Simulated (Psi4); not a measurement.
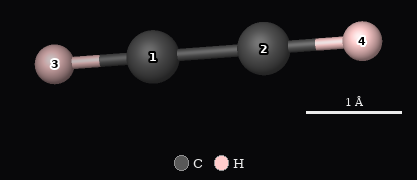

Figure 1. The structure as given in the input (ball-and-stick view, seen at a tilt; atoms are numbered from 1 in the order of the input).

Run report: C2H2 (charge −1), single-point calculation

C2H2, charge −1, multiplicity 2, computed with B2PLYP/def2-TZVPPD, UKS (Psi4 1.11).

The geometry is that of the parent species in another charge or spin state. The geometry comes from this level: PBE0-D4/def2-TZVP.

## The input (run.py)
```python
import psi4

psi4.set_memory(1600000000)
psi4.set_num_threads(1)
psi4.core.set_output_file('output.dat', False)

geom = psi4.geometry("""
-1 2
C      0.155500    -0.542100     0.200400
C     -0.155500     0.542100    -0.200400
H      0.432200    -1.506500     0.556900
H     -0.432200     1.506500    -0.556900
symmetry c1
""")

psi4.set_options({
    'basis': 'def2-TZVPPD',
    'reference': 'uks',
    'puream': True,
    'e_convergence': 1e-09,
    'd_convergence': 1e-08,
    'scf_type': 'pk',
    'dft_radial_points': 99,
    'dft_spherical_points': 590,
    'num_frozen_docc': 2,
    'maxiter': 100,
})

e, wfn = psi4.energy('B2PLYP', return_wfn=True)
print('E =', round(e, 9))
```

Launched with:
```bash
python run.py
```

## What the program printed
```
=> Loading Basis Set <=

    Name: DEF2-TZVPPD
    Role: ORBITAL
    Keyword: BASIS

         ---------------------------------------------------------
                                   SCF
                              UKS Reference
                        1 Threads,   1525 MiB Core
         ---------------------------------------------------------

  ==> Geometry <==

    Molecular point group: c1
    Full point group: S2

    Geometry (in Angstrom), charge = -1, multiplicity = 2:

       Center              X                  Y                   Z               Mass
    ------------   -----------------  -----------------  -----------------  -----------------
         C           -0.000000000000    -0.598508830344    -0.000000000000    12.000000000000
         C            0.000000000000     0.598508830344     0.000000000000    12.000000000000
         H            0.000061830453    -1.663272886763    -0.000018297148     1.007825032230
         H           -0.000061830453     1.663272886763     0.000018297148     1.007825032230

  Running in c1 symmetry.

  Rotational constants: A = 3316188052.41457  B =      1.18939  C =      1.18939 [cm^-1]
  Rotational constants: A = 99416816742359.65625  B =  35656.97404  C =  35656.97403 [MHz]
  Nuclear repulsion =   24.845404811350292

  Charge       = -1
  Multiplicity = 2
  Electrons    = 15
  Nalpha       = 8
  Nbeta        = 7

  ==> Algorithm <==

  SCF Algorithm Type is PK.
  DIIS enabled.
  MOM disabled.
  Fractional occupation disabled.
  Guess Type is SAD.
  Energy threshold   = 1.00e-09
  Density threshold  = 1.00e-08
  Integral threshold = 1.00e-12

  ==> Primary Basis <==

  Basis Set: DEF2-TZVPPD
    Blend: DEF2-TZVPPD
    Number of shells: 40
    Number of basis functions: 108
    Number of Cartesian functions: 122
    Spherical Harmonics?: true
    Max angular momentum: 3

  ==> DFT Potential <==

   => LibXC <=

    Version 7.1.2

   => Composite Functional: B2PLYP <=

    B2PLYP Double Hybrid Exchange-Correlation Functional

    Deriv               =              1
    GGA                 =           TRUE
    Meta                =          FALSE

    Exchange Hybrid     =           TRUE
    MP2 Hybrid          =           TRUE

   => Exchange Functionals <=

    0.4700     XC_GGA_X_B88

   => Exact (HF) Exchange <=

    0.5300               HF

   => Correlation Functionals <=

    0.7300     XC_GGA_C_LYP

   => MP2 Correlation <=

    0.2700       MP2

   => LibXC Density Thresholds  <==

    XC_GGA_C_LYP:  1.00E-14
    XC_GGA_X_B88:  1.00E-15

   => Molecular Quadrature <=

    Radial Scheme          =       TREUTLER
    Pruning Scheme         =           NONE
    Nuclear Scheme         =       TREUTLER

    Blocking Scheme        =         OCTREE
    BS radius alpha        =              1
    Pruning alpha          =              1
    Radial Points          =             99
    Spherical Points       =            590
    Total Points           =         226724
    Total Blocks           =           1692
    Max Points             =            256
    Max Functions          =            108
    Weights Tolerance      =       1.00E-15

  ==> Integral Setup <==

  Using in-core PK algorithm.
   Calculation information:
      Number of atoms:                   4
      Number of AO shells:              40
      Number of primitives:             62
      Number of atomic orbitals:       122
      Number of basis functions:       108

      Integral cutoff                 1.00e-12
      Number of threads:                 1

  Performing in-core PK
  Using 34650882 doubles for integral storage.
  We computed 334906 shell quartets total.
  Whereas there are 336610 unique shell quartets.

  ==> DiskJK: Disk-Based J/K Matrices <==

    J tasked:                  Yes
    K tasked:                  Yes
    wK tasked:                  No
    Memory [MiB]:             1037
    Schwarz Cutoff:          1E-12

  Cached 14.3% of DFT collocation blocks in 0.093 [GiB].

  Minimum eigenvalue in the overlap matrix is 5.1334485239E-07.
  Reciprocal condition number of the overlap matrix is 6.4838386977E-08.
    Using symmetric orthogonalization.

  ==> Pre-Iterations <==

  SCF Guess: Superposition of Atomic Densities via on-the-fly atomic UHF (no occupation information).

   -------------------------
    Irrep   Nso     Nmo
   -------------------------
     A        108     108
   -------------------------
    Total     108     108
   -------------------------

  ==> Iterations <==

                        Total Energy        Delta E     RMS |[F,P]|

   @UKS iter SAD:   -76.43158552531045   -7.64316e+01   0.00000e+00
   @UKS iter   1:   -76.73296993755665   -3.01384e-01   7.00912e-03 DIIS/ADIIS
   @UKS iter   2:   -76.56548622811610    1.67484e-01   8.55855e-03 DIIS/ADIIS
   @UKS iter   3:   -77.11720380259955   -5.51718e-01   9.51535e-04 DIIS/ADIIS
   @UKS iter   4:   -77.12548182739056   -8.27802e-03   1.38631e-04 DIIS/ADIIS
   @UKS iter   5:   -77.12569100258696   -2.09175e-04   3.39179e-05 DIIS
   @UKS iter   6:   -77.12571055827941   -1.95557e-05   8.39442e-06 DIIS
   @UKS iter   7:   -77.12571230189388   -1.74361e-06   1.99878e-06 DIIS
   @UKS iter   8:   -77.12571240807175   -1.06178e-07   4.64692e-07 DIIS
   @UKS iter   9:   -77.12571241602718   -7.95544e-09   8.72862e-08 DIIS
   @UKS iter  10:   -77.12571241669505   -6.67868e-10   2.44621e-08 DIIS
   @UKS iter  11:   -77.12571241676818   -7.31291e-11   8.63893e-09 DIIS
  Energy and wave function converged.

  ==> Post-Iterations <==

   Electrons on quadrature grid:
      Nalpha   =    7.9999996604 ; deviation = -3.396e-07
      Nbeta    =    7.0000000006 ; deviation = 5.806e-10
      Ntotal   =   14.9999996610 ; deviation = -3.390e-07

   @Spin Contamination Metric:   1.016975273E-04
   @S^2 Expected:                7.500000000E-01
   @S^2 Observed:                7.501016975E-01
   @S   Expected:                5.000000000E-01
   @S   Observed:                5.000000000E-01

    Orbital Energies [Eh]
    ---------------------

    Alpha Occupied:

       1A    -10.461484     2A    -10.458264     3A     -0.709209
       4A     -0.490316     5A     -0.414817     6A     -0.183884
       7A     -0.183884     8A      0.089216

    Alpha Virtual:

       9A      0.159233    10A      0.223802    11A      0.223802
      12A      0.237857    13A      0.296773    14A      0.306898
      15A      0.306898    16A      0.372605    17A      0.372605
      18A      0.380614    19A      0.380614    20A      0.381472
      21A      0.408600    22A      0.459155    23A      0.468211
      24A      0.468211    25A      0.476573    26A      0.489001
      27A      0.489001    28A      0.500501    29A      0.500501
      30A      0.640363    31A      0.640363    32A      0.665791
      33A      0.705120    34A      0.805117    35A      0.821559
      36A      0.821559    37A      0.823921    38A      0.914105
      39A      1.002897    40A      1.002897    41A      1.057335
      42A      1.057335    43A      1.081944    44A      1.224984
      45A      1.224984    46A      1.232413    47A      1.275053
      48A      1.275053    49A      1.551558    50A      1.551558
      51A      1.603586    52A      1.701607    53A      1.759603
      54A      1.759603    55A      1.840985    56A      1.880088
      57A      1.880088    58A      1.999873    59A      2.060115
      60A      2.249857    61A      2.249857    62A      2.426303
      63A      2.620737    64A      2.719809    65A      2.719809
      66A      2.806338    67A      2.806338    68A      2.847003
      69A      3.104020    70A      3.104020    71A      3.226137
      72A      3.226137    73A      3.288798    74A      3.288798
      75A      3.312887    76A      3.312887    77A      3.315975
      78A      3.317563    79A      3.317563    80A      3.328625
      81A      3.466831    82A      3.512098    83A      3.512098
      84A      3.514061    85A      3.514061    86A      3.896273
      87A      3.896273    88A      4.007740    89A      4.268174
      90A      4.268174    91A      4.348246    92A      4.348246
      93A      4.501236    94A      4.501236    95A      4.519618
      96A      4.824653    97A      4.918379    98A      4.918379
      99A      5.472550   100A      5.687358   101A      5.707663
     102A      5.707663   103A      5.757000   104A      5.757000
     105A      6.494324   106A      6.796122   107A     23.991598
     108A     24.447652

    Beta Occupied:

       1A    -10.460719     2A    -10.457505     3A     -0.708410
       4A     -0.486248     5A     -0.411413     6A     -0.183330
       7A     -0.183330

    Beta Virtual:

       8A      0.169285     9A      0.184317    10A      0.227693
      11A      0.227693    12A      0.245015    13A      0.302658
      14A      0.318060    15A      0.318060    16A      0.374485
      17A      0.374485    18A      0.385966    19A      0.390523
      20A      0.390523    21A      0.410977    22A      0.461431
      23A      0.470775    24A      0.470775    25A      0.477406
      26A      0.493412    27A      0.493412    28A      0.502715
      29A      0.502715    30A      0.641176    31A      0.641176
      32A      0.664114    33A      0.706694    34A      0.804363
      35A      0.822943    36A      0.824088    37A      0.824088
      38A      0.913691    39A      1.003220    40A      1.003220
      41A      1.058231    42A      1.058231    43A      1.080376
      44A      1.225738    45A      1.225738    46A      1.233400
      47A      1.276036    48A      1.276036    49A      1.552326
      50A      1.552326    51A      1.604809    52A      1.701604
      53A      1.759618    54A      1.759618    55A      1.841336
      56A      1.880044    57A      1.880044    58A      2.001358
      59A      2.061162    60A      2.249781    61A      2.249781
      62A      2.425445    63A      2.618971    64A      2.719941
      65A      2.719941    66A      2.806332    67A      2.806332
      68A      2.847639    69A      3.104942    70A      3.104942
      71A      3.226187    72A      3.226187    73A      3.290507
      74A      3.290507    75A      3.313527    76A      3.313527
      77A      3.316831    78A      3.318263    79A      3.318263
      80A      3.328722    81A      3.467988    82A      3.513483
      83A      3.513483    84A      3.514496    85A      3.514496
      86A      3.896347    87A      3.896347    88A      4.009322
      89A      4.268439    90A      4.268439    91A      4.348070
      92A      4.348070    93A      4.501332    94A      4.501332
      95A      4.519716    96A      4.824691    97A      4.918773
      98A      4.918773    99A      5.473942   100A      5.688455
     101A      5.707754   102A      5.707754   103A      5.757751
     104A      5.757751   105A      6.495313   106A      6.797240
     107A     23.992421   108A     24.448433

    Final Occupation by Irrep:
              A
    DOCC [     7 ]
    SOCC [     1 ]
    NA   [     8 ]
    NB   [     7 ]

  @UKS Final Energy:   -77.12571241676818

   => Energetics <=

    Nuclear Repulsion Energy =             24.8454048113502921
    One-Electron Energy =                -154.2396757409890711
    Two-Electron Energy =                  57.8190921436626510
    DFT Exchange-Correlation Energy =      -5.5505336307920627
    Empirical Dispersion Energy =           0.0000000000000000
    VV10 Nonlocal Energy =                  0.0000000000000000
    Total Energy =                        -77.1257124167681667

  UHF NO Occupations:
  HONO-2 :    6  A 1.9999882
  HONO-1 :    7  A 1.9999837
  HONO-0 :    8  A 1.0000000
  LUNO+0 :    9  A 0.0000163
  LUNO+1 :   10  A 0.0000118
  LUNO+2 :   11  A 0.0000118
  LUNO+3 :   12  A 0.0000110

Computation Completed

Properties will be evaluated at   0.000000,   0.000000,   0.000000 [a0]

Properties computed using the SCF density matrix

 Multipole Moments:

 ------------------------------------------------------------------------------------
     Multipole            Electronic (a.u.)      Nuclear  (a.u.)        Total (a.u.)
 ------------------------------------------------------------------------------------

 L = 1.  Multiply by 2.5417464519 to convert [e a0] to [Debye]
 Dipole X            :          0.0000000            0.0000000            0.0000000
 Dipole Y            :          0.0000001            0.0000000            0.0000001
 Dipole Z            :         -0.0000000            0.0000000           -0.0000000
 Magnitude           :                                                    0.0000001

 ------------------------------------------------------------------------------------

	total time  =         14 seconds =       0.23 minutes

   => Loading Basis Set <=

    Name: (DEF2-TZVPPD AUX)
    Role: RIFIT
    Keyword: DF_BASIS_MP2

	 --------------------------------------------------------
	                          DF-MP2
	      2nd-Order Density-Fitted Moller-Plesset Theory
	              UMP2 Wavefunction,   1 Threads

	 --------------------------------------------------------

	 --------------------------------------------------------
	                 NBF =   108, NAUX =   262
	 --------------------------------------------------------
	   CLASS    FOCC     OCC    AOCC    AVIR     VIR    FVIR
	   ALPHA       2       8       6     100     100       0
	    BETA       2       7       5     101     101       0
	 --------------------------------------------------------

	-----------------------------------------------------------
	 ==================> DF-MP2 Energies <====================
	-----------------------------------------------------------
	 Reference Energy          =     -77.1257124167681809 [Eh]
	 Singles Energy            =      -0.0000000000000000 [Eh]
	 Same-Spin Energy          =      -0.0955318876993000 [Eh]
	 Opposite-Spin Energy      =      -0.3000449035814727 [Eh]
	 Correlation Energy        =      -0.3955767912807727 [Eh]
	 Total Energy              =     -77.5212892080489553 [Eh]
	-----------------------------------------------------------
	 ================> DF-SCS-MP2 Energies <==================
	-----------------------------------------------------------
	 SCS Same-Spin Scale       =       0.3333333333333333 [-]
	 SCS Opposite-Spin Scale   =       1.2000000000000000 [-]
	 SCS Same-Spin Energy      =      -0.0318439625664333 [Eh]
	 SCS Opposite-Spin Energy  =      -0.3600538842977672 [Eh]
	 SCS Correlation Energy    =      -0.3918978468642005 [Eh]
	 SCS Total Energy          =     -77.5176102636323776 [Eh]
	-----------------------------------------------------------

    B2PLYP Energy Summary
    ---------------------
    DFT Reference Energy                  =   -77.1257124167681809
    Scaled MP2 Correlation                =    -0.1068057336458086
    @Final double-hybrid DFT total energy =   -77.2325181504139948

	total time  =          0 seconds =       0.00 minutes
```

## Standard output
```
E = -77.23251815
```

## Key numbers

- outcome: converged
- total energy: −77.232518 hartree
- SCF energy: −77.125712 hartree
- basis functions: 108
- ⟨S²⟩: 0.750
- hardware: 1 thread of Intel Xeon (Granite Rapids), 12 GiB of memory available, shared host
- wall time: 16 s
- peak memory: 0.58 GiB

Further notes kept with the run: unbound anion.
